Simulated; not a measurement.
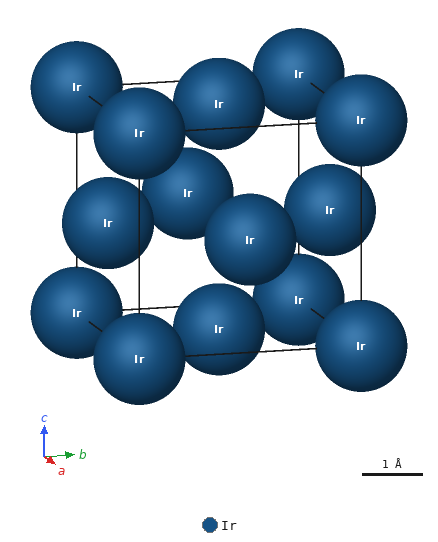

Fig. 1: The input geometry (spheres-only view of the cell 4 times as large as that of the calculation, set on its symmetry axes, seen slightly off an axis).

**Ir: single-point calculation**

Ir (1 atom in the cell), computed with DFT PBE, spin-orbit coupling, plane waves, PAW.

It belongs to a series of runs on one base structure; here: bulk with spin-orbit coupling.

Input file
```yaml
crystal:
  lattice:
    - [2.7369673168, 0.0, 0.0]
    - [0.0, 2.7369673168, 0.0]
    - [1.3684836584, 1.3684836584, 1.9353281496]
  atoms:
    - { symbol: Ir, position: [0.0, 0.0, 0.0] }
basis:
  ecutwfc: 420
kpoints:
  mp_grid: { grid: [13, 13, 18] }
hamiltonian:
  xc: pbe
scf:
  occupations: { method: gaussian, width: 0.1 }
output:
  forces: true
  stress: true
  eigenvalues: true
magnetization:
  noncollinear: true
  spin_orbit: true
```

Command:
```bash
dft run input.yaml --threads 2 --pin off --max-ram 5120MiB --backend cpu --events-out ev --progress --plain --runs-dir out
```

Output
```
Warning: crystal.symmetry: narrowed to the stabiliser of the k-point mesh — unitary ops 48 → 4, anti-unitary 48 → 4; excluded 88 operations that carry a point of the 13×13×18 mesh (shift [0, 0, 0]) off the mesh (the run samples exactly the mesh kpoints.mp_grid names, as under crystal.symmetry.detect: false, and its converged state has the mesh's symmetry, not the crystal's; ε∞, the Born charges and the force constants of a linear response (`dielectric:` by the response, `phonons.method: dfpt`) are averaged over those of the crystal's operations that the state keeps within a tolerance, where `mesh_tensors`, `unaveraged_element` or `gamma_mean_max_change_ev_ang2` stands beside them; a row that `dielectric.field_direction` solves alone is averaged likewise, with nothing beside; a Γ-centred mesh of equal divisions is mapped onto itself by every operation and keeps the whole group, as does a half-shifted one under kpoints.further_shifts: images)
Engine: dft, aarch64-unknown-linux-gnu
Pseudopotentials: kind: paw_fr
Pseudopotential: Ir, paw_fr, valence charge 17, recommended cutoff 420 eV (normal), Ir.paw#standard-fr
Functional definition: PBE
  parameter kappa = 0.804
  parameter beta = 0.06672455060314922
  exchange = pbe_x(kappa = kappa, mu = beta*pi^2/3)
  correlation = pbe_c(beta = beta)
non-collinear run that drives no moment, with spin-orbit: no starting moment large enough to seed its density (crystal.atoms[].spin), no starting occupations that ask for one, no magnetisation constraint and no magnetic field, so the semilocal B_xc is pinned to zero
Crystal: 1 atoms, lattice volume = 14.498 Å³
Basis set: ecut = 420 eV, 283 PW (Γ), exchange–correlation on 40×40×40 points (8 copies of the dense FFT grid, shifted against one another)
Bands: 26, of which v1, the nominal top of the filled ones, is band 17 counted from 1 (16 counted from 0)
Symmetry: 4 space group operations + 4 with time reversal
k-points: 826 of 3042
Projection manifold: j_resolved (fully-relativistic pseudo-atomic orbitals)
Non-local potential: Ir, projectors of the file, l = 0: 3, l = 1: 4, l = 2: 4, l = 3: 2
PAW form: soft (Blöchl's): semilocal exchange-correlation on the pseudo side does not see the compensation charge
PAW one-centre angular grid: Ir, 590 points (default); XC on 64 Gauss nodes
Initial density: superposition of atomic densities (chi_scale 0.1, normalization cell)
Initial wavefunctions: pseudopotential atomic-orbital guess
Functional: x = pbe(κ = 0.804, μ = 0.2195149727645171), c = pbe(β = 0.06672455060314922)
SCF iter   1: F=—  HF=-11967.250261 eV  |F-HF|=—  |Δ(HF+E_count)|=         —  Δρ=4.77e-2  dr2=2.33e-1  dr2_m=0.00e0 (ungated)  ethr=3.10e-3  |M|=0.00e0 ∫|m|=0.00e0 μB  |m|>n=0.0e0 m-floor=0.0e0 τ_xc=0.0e0  β_m=0.30  ⟨swp⟩=5.9  Hψ=50625  notcnv=0  defer=514
preconditioner: auto → none  [metal: Δε(μ)=0.007 eV  Ē_g=13.866 eV  σ=0.100 eV  W_gap=0.04  n_scr=0 (ndim 8)  ℏωp=29.3 eV  f_vac=0.000  D(μ)=1.10/eV (n_scr^D=14)]
SCF iter   2: F=—  HF=-11967.187965 eV  |F-HF|=—  |Δ(HF+E_count)|=   6.23e-2  Δρ=2.59e-2  dr2=4.47e-2  dr2_m=0.00e0 (ungated)  ethr=1.37e-3  |M|=0.00e0 ∫|m|=0.00e0 μB  |m|>n=0.0e0 m-floor=0.0e0 τ_xc=0.0e0  β_m=0.41  ⟨swp⟩=2.1  Hψ=16654  notcnv=0  defer=2974
SCF iter   3: F=—  HF=-11967.176455 eV  |F-HF|=—  |Δ(HF+E_count)|=   1.15e-2  Δρ=9.31e-3  dr2=2.67e-3  dr2_m=0.00e0 (ungated)  ethr=2.63e-4  |M|=0.00e0 ∫|m|=0.00e0 μB  |m|>n=0.0e0 m-floor=0.0e0 τ_xc=0.0e0  β_m=0.65  ⟨swp⟩=2.0  Hψ=14662  notcnv=0  defer=2982
SCF iter   4: F=—  HF=-11967.175986 eV  |F-HF|=—  |Δ(HF+E_count)|=   4.69e-4  Δρ=4.15e-4  dr2=1.98e-5  dr2_m=0.00e0 (ungated)  ethr=1.57e-5  |M|=0.00e0 ∫|m|=0.00e0 μB  |m|>n=0.0e0 m-floor=0.0e0 τ_xc=0.0e0  β_m=0.73  ⟨swp⟩=1.2  Hψ=9880  notcnv=0  defer=2982
SCF iter   5: F=—  HF=-11967.175982 eV  |F-HF|=—  |Δ(HF+E_count)|=   4.38e-6  Δρ=7.09e-5  dr2=1.91e-7  dr2_m=0.00e0 (ungated)  ethr=1.17e-7  |M|=0.00e0 ∫|m|=0.00e0 μB  |m|>n=0.0e0 m-floor=0.0e0 τ_xc=0.0e0  β_m=0.83  ⟨swp⟩=2.9  Hψ=16282  notcnv=0  defer=2982
SCF iter   6: F=-11967.175982 eV  HF=-11967.175982 eV  |F-HF|=6.00e-11  |Δ(HF+E_count)|=   4.01e-8  Δρ=6.47e-6  dr2=2.02e-9  dr2_m=0.00e0 (ungated)  ethr=5.88e-10  |M|=0.00e0 ∫|m|=0.00e0 μB  |m|>n=0.0e0 m-floor=0.0e0 τ_xc=0.0e0  ⟨swp⟩=8.1  Hψ=47255  notcnv=0
SCF 1 converged in 6 iterations: F = -11967.175982 eV  dr2 = 2.02e-9
  greatest PAW one-centre occupation: 1.000 electrons in one spin orbital (limit 2), on the Ir atom at site 0 (counted from 0), in its partial waves of l = 0
SCF converged after 6 iterations
Magnetization: |M| = 0.0000 μB,  M = (+0.0000, +0.0000, +0.0000) μB
Absolute magnetization: 0.0000 μB (∫|m|)
  site 0: m = (+0.0000, +0.0000, +0.0000) μB, |m| = 0.0000 μB  (R = 1.13 Å)
Free energy (F): -11967.175982 eV
Harris-Foulkes:  -11967.175982 eV  (|F-HF|=6.00e-11)
Internal energy: -11967.170425 eV  (E = F + TS)
E sigma→0 (E₀):  -11967.173203 eV
Entropy (-TS):   -0.005557 eV (-5.557 meV/atom)
Fermi energy:    25.131321 eV
--- Per-component energies (eV) ---
  E_band       = -98.194086
  E_kinetic    = 621.757523
  E_local      = -1088.812424  (includes V_loc(G=0)·N_el)
  E_nonlocal   = 64.352838
  E_hartree    = 416.587931
  E_xc         = -267.648925
  E_vxc        = -299.787194  (∫ρ·V_xc dr)
  E_paw        = -9248.723045  (= ΣΔE_a)
  E_vpaw       = -228.881019  (= ΣTr[D̂ρ^β])
  E_aug_tail   = 0.000059  (compensation charges beyond the density's cutoff)
  E_ewald      = -2464.684382
  E_smearing   = -0.005557  (= −TS)
  E_closure    = -0.000000  (closes the sum)
  Σ components = -11967.175982   (vs F -11967.175982, Δ=0.00e0)
--- Forces (eV/Å), atoms counted from 1 ---
  atom   1  Ir     0.00000000    -0.00000000     0.00000000
  max |Σ_I F_I| component: 2.47e-32 eV/Å
--- Stress (GPa, compression-positive) ---
        0.730150      -0.039483      -0.133218
       -0.039483       0.730150      -0.133218
       -0.133219      -0.133219       0.762007
  P = ⅓ Tr σ = 0.7408 GPa (7.408 kbar)
--- Band table (eV; the first three rows and the last of 826) ---
  k-point 0: bands = ["-67.5354", "-67.5354", "-34.2173", "-34.2173", "-20.4769", "-20.4769", "-20.4721", "-20.4721", "14.2030", "14.2030", "20.9669", "20.9669", "20.9703", "20.9703", "21.8026", "21.8026", "24.0662", "24.0662", "24.0693", "24.0693", "38.7275", "38.7275", "43.6696", "43.6696", "44.2335", "44.2335"]
  k-point 1: bands = ["-67.5330", "-67.5330", "-34.2242", "-34.2242", "-20.4960", "-20.4960", "-20.4860", "-20.4860", "14.3823", "14.3823", "20.9038", "20.9038", "21.0546", "21.0546", "21.8373", "21.8373", "23.9226", "23.9226", "24.1134", "24.1134", "39.0396", "39.0396", "43.4728", "43.4728", "44.0338", "44.0338"]
  k-point 2: bands = ["-67.5261", "-67.5261", "-34.2439", "-34.2439", "-20.5600", "-20.5600", "-20.5162", "-20.5162", "14.9037", "14.9037", "20.6401", "20.6401", "21.2957", "21.2957", "22.0421", "22.0421", "23.5353", "23.5353", "24.2564", "24.2564", "39.9316", "39.9316", "42.8602", "42.8602", "43.9930", "43.9930"]
  k-point 825: bands = ["-67.4563", "-67.4563", "-34.4407", "-34.4407", "-21.1630", "-21.1630", "-20.8174", "-20.8174", "17.4636", "17.4636", "18.0071", "18.0071", "25.2388", "25.2388", "25.7680", "25.7680", "26.6594", "26.6594", "27.7363", "27.7363", "34.8751", "34.8751", "35.9503", "35.9503", "37.2713", "37.2713"]
```

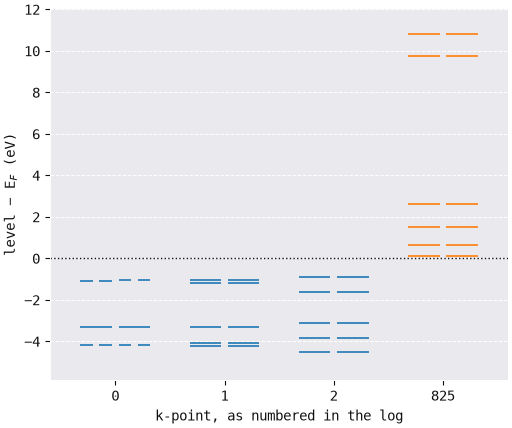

Fig. 2: Kohn–Sham levels near the Fermi level (dotted) at the few k-points that the log prints; levels within 0.02 eV of each other stand side by side. The system is metallic on the full mesh.

Results in brief

| quantity | value |
| --- | --- |
| outcome | converged |
| space group (tolerance 0.01 Å) | Fm-3m (225) |
| electrons treated | 17 |
| free energy | −11967.1760 eV |
| Fermi energy | 25.131 eV |
| gap on the k-point mesh | none (metallic) |
| net moment of the cell | 0.00 μB |
| integrated absolute moment | 0.00 μB |
| pressure | 0.74 GPa |
| largest force (length of the vector) | under 0.001 eV/Å |
| hardware | 2 threads of Arm Neoverse V1, 24 GiB of memory available, shared host |
| wall time | 17 s (CPU time 34 s) |
| peak memory | 0.72 GiB |

Remarks

Warnings of the run: the k-point mesh lowers the symmetry that the run can use.
